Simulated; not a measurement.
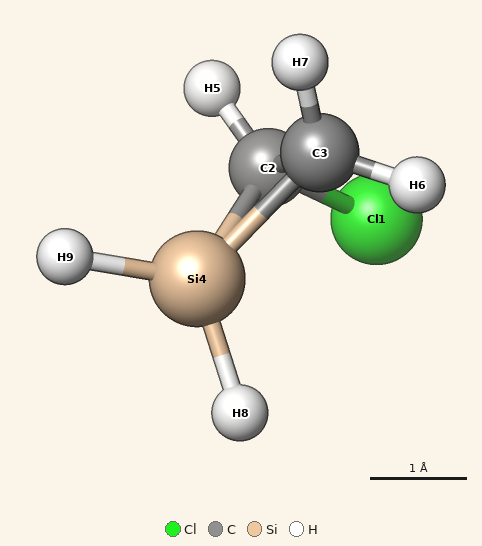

**Figure 1.** The starting structure (ball-and-stick view, seen at a tilt; atoms are numbered from 1 in the order of the input). Bond lengths as drawn: C–C 1.53 Å, C–Cl 1.76 Å, C–H 1.08 to 1.09 Å, C–Si 1.85 Å and H–Si 1.47 to 1.48 Å.

**Run report: C2H5ClSi (charge +1), geometry relaxation**

- system: C2H5ClSi, charge +1, multiplicity 2
- method: PBE0/def2-SVP, UKS

The geometry comes from this level: PBE0-D4/def2-TZVP. Figures and captions count atoms from 1; the log counts them from 0 in places.

Input file
```yaml
crystal:
  periodic: [false, false, false]
  atoms:
    - {symbol: Cl, position_ang: [-0.610200, -0.416600, -2.254300]}
    - {symbol: C, position_ang: [-0.442600, 0.373500, -0.689900]}
    - {symbol: C, position_ang: [0.930400, 0.305100, -0.014300]}
    - {symbol: Si, position_ang: [-0.417500, -0.575100, 0.903900]}
    - {symbol: H, position_ang: [-0.899600, 1.356600, -0.714500]}
    - {symbol: H, position_ang: [1.659300, -0.322300, -0.518200]}
    - {symbol: H, position_ang: [1.345700, 1.248900, 0.324100]}
    - {symbol: H, position_ang: [-0.452800, -2.048100, 0.838700]}
    - {symbol: H, position_ang: [-1.023900, 0.031800, 2.107300]}
basis:
  gaussian: {orbitals: def2-SVP}
relax: {}
total_charge: 1
magnetization: {spin_polarized: true, initial_magnetization: 1}
hamiltonian: {xc: {name: PBE0}}
```

Hardware: 1 thread of Intel Xeon @ 2.90GHz (Ice Lake), 64 GiB of memory available, shared host.

Command:
```bash
dft run run.yaml --threads 1 --pin off --max-ram 3480MiB --events-out events.jsonl --progress --plain --runs-dir runs
```

Log
```
The last accepted step is kept in runs//last_step.txt (removed where the run ends without a failure and the disk answers)
Functional definition: PBE0
  name "PBE0"
  parameter a = 0.25
  parameter kappa = 0.804
  parameter beta = 0.06672455060314922
  exchange = (1 - a)*pbe_x(kappa = kappa, mu = beta*pi^2/3) + a*exact_x
  correlation = pbe_c(beta = beta)
949 factors; integrals over basis functions are off by at most 4.2e-4 eV
mean field evaluation 1: about -22515.9996 eV, gradient 4.7e1 eV
mean field evaluation 2: about -22493.1996 eV, gradient 7.4e1 eV
mean field evaluation 4: about -22527.3005 eV, gradient 2.6e0 eV
mean field evaluation 8: about -22527.3718 eV, gradient 3.1e-1 eV
mean field evaluation 16: about -22527.3738 eV, gradient 1.0e-3 eV
mean field -22527.37384294 eV, -827.8657191255 hartree, gradient 5.0e-5 eV, S^2 0.753168; 2 other end points of the search recorded, 0 dependent functions left out
the calculation of the forces begins
reference -22527.37386584 eV, -827.8657199673 hartree; 24, 23 occupied and 65, 66 virtual orbitals, 949 factors
relax step   1: F+E_penalty+E_count = -22527.37384294 eV  Δ(F+E_penalty+E_count) = +0.000e0 eV  max|allowed force component| = 3.535e0 eV/Å  Δτ_max = 0.0000 Å  (53 SCF iters, accepted)
these checks for a lower state are left out or cut short: starts, cluster_reference, orbital_swaps, neighbouring_geometries, increment
949 factors; integrals over basis functions are off by at most 4.3e-4 eV
mean field evaluation 32: about -22527.8835 eV, gradient 1.2e-2 eV
mean field -22527.88354112 eV, -827.8844501883 hartree, gradient 1.8e-5 eV, S^2 0.753513; 0 other end points of the search recorded, 0 dependent functions left out
the calculation of the forces begins
reference -22527.88356427 eV, -827.8844510389 hartree; 24, 23 occupied and 65, 66 virtual orbitals, 949 factors
relax step   2: F+E_penalty+E_count = -22527.88354112 eV  Δ(F+E_penalty+E_count) = -5.097e-1 eV  max|allowed force component| = 2.145e0 eV/Å  Δτ_max = 0.1949 Å  (35 SCF iters, accepted)
these checks for a lower state are left out or cut short: starts, cluster_reference, orbital_swaps, neighbouring_geometries, increment
949 factors; integrals over basis functions are off by at most 4.4e-4 eV
mean field -22528.08417118 eV, -827.8918232068 hartree, gradient 1.5e-5 eV, S^2 0.754179; 0 other end points of the search recorded, 0 dependent functions left out
the calculation of the forces begins
reference -22528.08419459 eV, -827.8918240673 hartree; 24, 23 occupied and 65, 66 virtual orbitals, 949 factors
relax step   3: F+E_penalty+E_count = -22528.08417118 eV  Δ(F+E_penalty+E_count) = -2.006e-1 eV  max|allowed force component| = 1.517e0 eV/Å  Δτ_max = 0.0593 Å  (34 SCF iters, accepted)
these checks for a lower state are left out or cut short: starts, cluster_reference, orbital_swaps, neighbouring_geometries, increment
949 factors; integrals over basis functions are off by at most 4.2e-4 eV
mean field -22528.12284688 eV, -827.8932445125 hartree, gradient 2.7e-5 eV, S^2 0.755272; 0 other end points of the search recorded, 0 dependent functions left out
the calculation of the forces begins
reference -22528.12287036 eV, -827.8932453757 hartree; 24, 23 occupied and 65, 66 virtual orbitals, 949 factors
relax step   4: F+E_penalty+E_count = -22528.12284688 eV  Δ(F+E_penalty+E_count) = -3.868e-2 eV  max|allowed force component| = 2.739e-1 eV/Å  Δτ_max = 0.1995 Å  (33 SCF iters, accepted)
these checks for a lower state are left out or cut short: starts, cluster_reference, orbital_swaps, neighbouring_geometries, increment
949 factors; integrals over basis functions are off by at most 4.2e-4 eV
mean field -22528.15414318 eV, -827.8943946307 hartree, gradient 1.8e-5 eV, S^2 0.755302; 0 other end points of the search recorded, 0 dependent functions left out
the calculation of the forces begins
reference -22528.15416677 eV, -827.8943954975 hartree; 24, 23 occupied and 65, 66 virtual orbitals, 949 factors
relax step   5: F+E_penalty+E_count = -22528.15414318 eV  Δ(F+E_penalty+E_count) = -3.130e-2 eV  max|allowed force component| = 1.937e-1 eV/Å  Δτ_max = 0.2000 Å  (32 SCF iters, accepted)
these checks for a lower state are left out or cut short: starts, cluster_reference, orbital_swaps, neighbouring_geometries, increment
949 factors; integrals over basis functions are off by at most 4.2e-4 eV
mean field -22528.15927375 eV, -827.8945831755 hartree, gradient 1.7e-5 eV, S^2 0.755656; 0 other end points of the search recorded, 0 dependent functions left out
the calculation of the forces begins
reference -22528.15929738 eV, -827.8945840439 hartree; 24, 23 occupied and 65, 66 virtual orbitals, 949 factors
relax step   6: F+E_penalty+E_count = -22528.15927375 eV  Δ(F+E_penalty+E_count) = -5.131e-3 eV  max|allowed force component| = 2.472e-1 eV/Å  Δτ_max = 0.0756 Å  (33 SCF iters, accepted)
these checks for a lower state are left out or cut short: starts, cluster_reference, orbital_swaps, neighbouring_geometries, increment
949 factors; integrals over basis functions are off by at most 4.2e-4 eV
mean field evaluation 64: about -22528.1353 eV, gradient 1.3e0 eV
mean field -22528.16474645 eV, -827.8947842936 hartree, gradient 1.5e-5 eV, S^2 0.755504; 0 other end points of the search recorded, 0 dependent functions left out
the calculation of the forces begins
reference -22528.16477006 eV, -827.8947851613 hartree; 24, 23 occupied and 65, 66 virtual orbitals, 949 factors
relax step   7: F+E_penalty+E_count = -22528.16474645 eV  Δ(F+E_penalty+E_count) = -5.473e-3 eV  max|allowed force component| = 8.828e-2 eV/Å  Δτ_max = 0.0391 Å  (34 SCF iters, accepted)
these checks for a lower state are left out or cut short: starts, cluster_reference, orbital_swaps, neighbouring_geometries, increment
949 factors; integrals over basis functions are off by at most 4.2e-4 eV
mean field -22528.16531724 eV, -827.8948052697 hartree, gradient 2.7e-5 eV, S^2 0.755631; 0 other end points of the search recorded, 0 dependent functions left out
the calculation of the forces begins
reference -22528.16534084 eV, -827.8948061370 hartree; 24, 23 occupied and 65, 66 virtual orbitals, 949 factors
relax step   8: F+E_penalty+E_count = -22528.16531724 eV  Δ(F+E_penalty+E_count) = -5.708e-4 eV  max|allowed force component| = 4.459e-2 eV/Å  Δτ_max = 0.0173 Å  (28 SCF iters, accepted)
these checks for a lower state are left out or cut short: starts, cluster_reference, orbital_swaps, neighbouring_geometries, increment
949 factors; integrals over basis functions are off by at most 4.2e-4 eV
mean field -22528.16387096 eV, -827.8947521197 hartree, gradient 1.0e-5 eV, S^2 0.755402; 0 other end points of the search recorded, 0 dependent functions left out
the calculation of the forces begins
reference -22528.16389453 eV, -827.8947529861 hartree; 24, 23 occupied and 65, 66 virtual orbitals, 949 factors
relax step   9: F+E_penalty+E_count = -22528.16387096 eV  Δ(F+E_penalty+E_count) = +1.446e-3 eV  max|allowed force component| = 1.154e-1 eV/Å  Δτ_max = 0.0151 Å  (34 SCF iters, rejected (line search))
these checks for a lower state are left out or cut short: starts, cluster_reference, orbital_swaps, neighbouring_geometries, increment
949 factors; integrals over basis functions are off by at most 4.2e-4 eV
mean field -22528.16547575 eV, -827.8948110949 hartree, gradient 1.4e-5 eV, S^2 0.755597; 0 other end points of the search recorded, 0 dependent functions left out
the calculation of the forces begins
reference -22528.16549935 eV, -827.8948119622 hartree; 24, 23 occupied and 65, 66 virtual orbitals, 949 factors
relax step  10: F+E_penalty+E_count = -22528.16547575 eV  Δ(F+E_penalty+E_count) = -1.585e-4 eV  max|allowed force component| = 5.864e-3 eV/Å  Δτ_max = 0.0037 Å  (27 SCF iters, accepted)
949 factors; integrals over basis functions are off by at most 4.2e-4 eV
mean field evaluation 96: about -22528.1424 eV, gradient 9.5e-1 eV
```

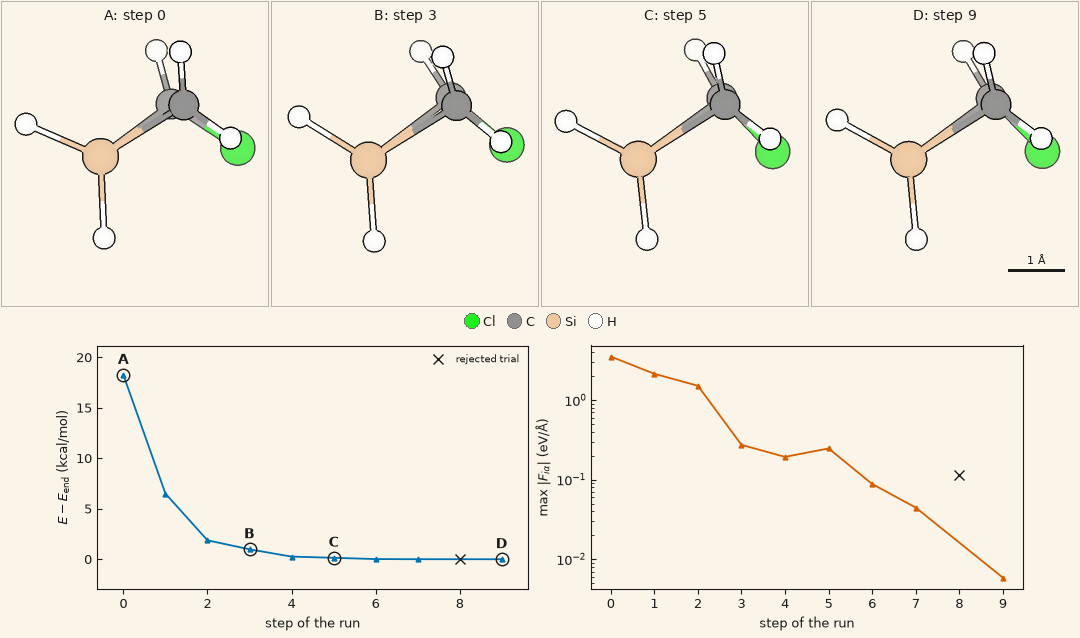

**Figure 2.** Frames of the relaxation (ball-and-stick view, seen at a tilt) above the curves, on which the letters mark them (the first geometry is step 0 here and step 1 in the log).

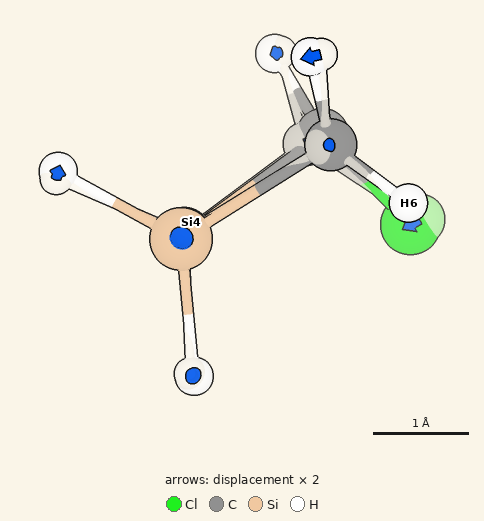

**Figure 3.** Start (faint) and end (solid) with the displacements as blue arrows, magnified 2 times (ball-and-stick view, seen at a tilt). The two geometries are laid on each other by the best rigid fit. The largest move after the best rigid fit is that of C2, 0.21 Å. By element the largest moves are C 0.21 Å, Si 0.17 Å, H 0.12 Å, Cl 0.11 Å. Among the contacts that change: C2–Si4 1.855 → 2.152 Å, C2–C3 1.532 → 1.455 Å, Cl1–C2 1.761 → 1.686 Å, C3–Si4 1.853 → 1.895 Å. Among the angles that change: C2–C3–Si4 65.7° → 78.8°, Si4–C2–H5 119.3° → 107.5°, Si4–C3–H7 122.5° → 111.8°. Over 9 geometry steps the energy falls by 18.3 kcal/mol. Largest force component: 3.5 eV/Å at the start, 0.0059 eV/Å at the end. The line search rejected the trial step at point 8 (counted from 0) and went back. (Atoms are counted from 1 in the order of the input.)

```
mean field -22528.16547575 eV, -827.8948110949 hartree, gradient 1.4e-5 eV, S^2 0.755597; 1 other end points of the search recorded, 0 dependent functions left out
the calculation of the forces begins
reference -22528.16549935 eV, -827.8948119622 hartree; 24, 23 occupied and 65, 66 virtual orbitals, 949 factors
Total energy: -22528.16549935 eV, -827.8948119622 hartree
Atom 0 at    -0.675726    -0.470650    -2.182434 Å, force    -0.001772    -0.003465    -0.004472 eV/Å
Atom 1 at    -0.317354     0.468219    -0.828768 Å, force     0.001428     0.003535     0.004579 eV/Å
Atom 2 at     0.916289     0.313484    -0.072825 Å, force    -0.005864    -0.001298    -0.001316 eV/Å
Atom 3 at    -0.308082    -0.632800     1.020349 Å, force     0.001410     0.000904    -0.002477 eV/Å
Atom 4 at    -0.966422     1.344334    -0.689509 Å, force     0.000415    -0.001740    -0.001020 eV/Å
Atom 5 at     1.691824    -0.328324    -0.512177 Å, force     0.001865    -0.001604    -0.001258 eV/Å
Atom 6 at     1.281481     1.226554     0.419417 Å, force     0.003552     0.004487     0.004222 eV/Å
Atom 7 at    -0.496074    -2.071983     0.759056 Å, force    -0.000792    -0.001157     0.000196 eV/Å
Atom 8 at    -1.037136     0.104965     2.069692 Å, force    -0.000242     0.000339     0.001546 eV/Å
Dipole moment:     0.138190     0.102874     0.780046 e Å
```

Trajectory as extended XYZ (Å, eV, eV/Å), 10 frames, from step=1 to step=10
```
9
Properties=species:S:1:pos:R:3:forces:R:3 step=1 energy=-22527.37384
Cl   -0.6102   -0.4166   -2.2543   -0.3153   0.2508   1.4413
C    -0.4426    0.3735   -0.6899    2.9783   1.0190  -3.5355
C     0.9304    0.3051   -0.0143   -1.4658   0.1729  -1.4694
Si   -0.4175   -0.5751    0.9039   -0.1734  -1.8449   3.0805
H    -0.8996    1.3566   -0.7145   -0.8479   0.3352   0.4046
H     1.6593   -0.3223   -0.5182    0.1701  -0.5766  -0.0727
H     1.3457    1.2489    0.3241   -0.1588   0.4790   0.5773
H    -0.4528   -2.0481    0.8387   -0.0251  -0.0105  -0.2389
H    -1.0239    0.0318    2.1073   -0.1620   0.1749  -0.1872
9
Properties=species:S:1:pos:R:3:forces:R:3 step=2 energy=-22527.88354
Cl   -0.7656   -0.5040   -2.1755    0.5202   0.6290   1.3120
C    -0.3376    0.4296   -0.7421    0.3105   0.7311  -2.1451
C     0.9722    0.3271   -0.0371   -0.6157   0.2569  -1.0727
Si   -0.3660   -0.5779    0.9027   -0.4513  -1.1837   1.9307
H    -0.9737    1.3461   -0.6803    0.3758  -0.4255   0.1932
H     1.7222   -0.3434   -0.4781   -0.0500  -0.0867  -0.0004
H     1.3695    1.2519    0.4118   -0.2111  -0.0429   0.0625
H    -0.4493   -2.0468    0.7525    0.0542   0.0853  -0.0912
H    -1.0830    0.0712    2.0289    0.0675   0.0364  -0.1889
9
Properties=species:S:1:pos:R:3:forces:R:3 step=3 energy=-22528.08417
Cl   -0.7311   -0.5043   -2.1566    0.3612   0.5798   0.8996
C    -0.3034    0.4684   -0.7711   -0.9181  -0.0216  -1.5171
C     0.9454    0.3296   -0.0721    0.3532   0.0856  -0.0265
Si   -0.3613   -0.6066    0.9520   -0.0817  -0.3488   0.6754
H    -0.9545    1.3636   -0.6726    0.2958  -0.2753   0.0485
H     1.6932   -0.3523   -0.5062   -0.0372   0.0483   0.0732
H     1.3346    1.2426    0.4110   -0.0611  -0.1520   0.0219
H    -0.4376   -2.0694    0.7610    0.0080   0.0683  -0.0649
H    -1.0964    0.0822    2.0375    0.0799   0.0157  -0.1102
9
Properties=species:S:1:pos:R:3:forces:R:3 step=4 energy=-22528.12285
Cl   -0.6542   -0.3574   -2.2674   -0.0237   0.0259   0.1852
C    -0.3317    0.4826   -0.8341   -0.0617  -0.0243  -0.1459
C     0.9016    0.2951   -0.0955   -0.1171  -0.0473   0.2739
Si   -0.3295   -0.6435    1.0107    0.0405   0.2726  -0.0087
H    -0.9944    1.3457   -0.6524    0.0966  -0.1040   0.0054
H     1.6348   -0.3847   -0.5442    0.1349   0.0537  -0.0194
H     1.2951    1.1592    0.4608    0.0410   0.0837  -0.1761
H    -0.3476   -2.1089    0.9102   -0.1461  -0.1123  -0.0790
H    -1.0853    0.1657    1.9947    0.0357  -0.1480  -0.0355
9
Properties=species:S:1:pos:R:3:forces:R:3 step=5 energy=-22528.15414
Cl   -0.6564   -0.4453   -2.2114   -0.0396   0.0279   0.1050
C    -0.3230    0.4632   -0.8259   -0.0575   0.0180  -0.1641
C     0.9121    0.3215   -0.0786    0.0860  -0.0611   0.1594
Si   -0.3248   -0.6339    1.0086    0.0660   0.1937   0.0872
H    -0.9826    1.3317   -0.6661    0.0575  -0.0675  -0.0655
H     1.6795   -0.3565   -0.4759   -0.0076   0.0660  -0.1487
H     1.2965    1.2445    0.3856   -0.0731  -0.1110   0.0785
H    -0.4872   -2.0778    0.7704    0.0108  -0.0367  -0.0342
H    -1.0253    0.1065    2.0761   -0.0424  -0.0291  -0.0177
9
Properties=species:S:1:pos:R:3:forces:R:3 step=6 energy=-22528.15927
Cl   -0.6791   -0.4755   -2.1889    0.0304   0.0111   0.0218
C    -0.3169    0.4732   -0.8447   -0.1816   0.1894   0.1241
C     0.8989    0.3146   -0.0659    0.2472  -0.0458  -0.0861
Si   -0.3072   -0.6294    1.0302   -0.0726  -0.1164  -0.0154
H    -0.9450    1.3696   -0.7197   -0.0212  -0.1167  -0.0348
H     1.6673   -0.3345   -0.5048    0.0723  -0.0299   0.0245
H     1.2804    1.2245    0.4198   -0.0367   0.0323  -0.0327
H    -0.4744   -2.0717    0.7603   -0.0234   0.0395   0.0079
H    -1.0352    0.0830    2.0965   -0.0144   0.0365  -0.0094
9
Properties=species:S:1:pos:R:3:forces:R:3 step=7 energy=-22528.16475
Cl   -0.6784   -0.4767   -2.1802   -0.0070  -0.0112  -0.0296
C    -0.3168    0.4652   -0.8306    0.0532   0.0090   0.0455
C     0.9178    0.3127   -0.0744   -0.0846   0.0883   0.0509
Si   -0.3125   -0.6337    1.0151    0.0217   0.0197   0.0173
H    -0.9591    1.3458   -0.6920   -0.0311   0.0044  -0.0139
H     1.6979   -0.3237   -0.5100    0.0386  -0.0223  -0.0182
H     1.2682    1.2305    0.4249    0.0162  -0.0732  -0.0373
H    -0.5045   -2.0721    0.7539   -0.0021  -0.0043  -0.0016
H    -1.0239    0.1058    2.0762   -0.0050  -0.0102  -0.0131
9
Properties=species:S:1:pos:R:3:forces:R:3 step=8 energy=-22528.16532
Cl   -0.6753   -0.4709   -2.1818   -0.0015   0.0112   0.0011
C    -0.3162    0.4706   -0.8294   -0.0181  -0.0399  -0.0014
C     0.9167    0.3134   -0.0736    0.0056  -0.0346  -0.0179
Si   -0.3075   -0.6317    1.0208   -0.0013  -0.0109  -0.0058
H    -0.9692    1.3433   -0.6873    0.0132   0.0065  -0.0073
H     1.6927   -0.3296   -0.5127   -0.0234   0.0179   0.0075
H     1.2821    1.2246    0.4190    0.0233   0.0446   0.0242
H    -0.4951   -2.0710    0.7590   -0.0020   0.0021   0.0004
H    -1.0395    0.1052    2.0688    0.0042   0.0032  -0.0008
9
Properties=species:S:1:pos:R:3:forces:R:3 step=9 energy=-22528.16387 accepted=F
Cl   -0.6718   -0.4620   -2.1923   -0.0065  -0.0290   0.0459
C    -0.3234    0.4592   -0.8226    0.0748   0.1018  -0.1154
C     0.9156    0.3140   -0.0737   -0.0207  -0.0377   0.0254
Si   -0.3116   -0.6329    1.0182    0.0021   0.0008   0.0195
H    -0.9625    1.3435   -0.6932   -0.0441  -0.0071   0.0406
H     1.6910   -0.3277   -0.5127    0.0079  -0.0088  -0.0034
H     1.2793    1.2275    0.4200   -0.0120  -0.0057  -0.0083
H    -0.4959   -2.0736    0.7663    0.0037  -0.0125  -0.0048
H    -1.0317    0.1059    2.0729   -0.0052  -0.0019   0.0004
9
Properties=species:S:1:pos:R:3:forces:R:3 step=10 energy=-22528.16548
Cl   -0.6757   -0.4707   -2.1824   -0.0018  -0.0035  -0.0045
C    -0.3174    0.4682   -0.8288    0.0014   0.0035   0.0046
C     0.9163    0.3135   -0.0728   -0.0059  -0.0013  -0.0013
Si   -0.3081   -0.6328    1.0203    0.0014   0.0009  -0.0025
H    -0.9664    1.3443   -0.6895    0.0004  -0.0017  -0.0010
H     1.6918   -0.3283   -0.5122    0.0019  -0.0016  -0.0013
H     1.2815    1.2266    0.4194    0.0036   0.0045   0.0042
H    -0.4961   -2.0720    0.7591   -0.0008  -0.0012   0.0002
H    -1.0371    0.1050    2.0697   -0.0002   0.0003   0.0015
```

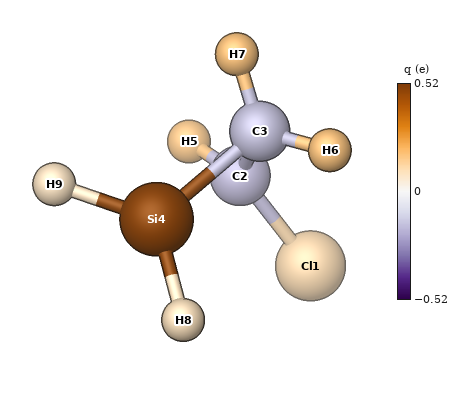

**Figure 4.** Mulliken charges, as the colour of each atom (ball-and-stick view, seen at a tilt; atoms are numbered from 1 in the order of the input). By element: Cl +0.14, C −0.20 to −0.16, Si +0.49 and H +0.08 to +0.20 e.

Key numbers

| quantity | value |
| --- | --- |
| outcome | converged |
| total energy | −827.894812 hartree |
| basis functions | 89 |
| largest force | 0.007 eV/Å |
| ⟨S²⟩ | 0.756 |
| SCF solution under orbital rotations | stable |
| wall time | 52 s |
| peak memory | 0.25 GiB |
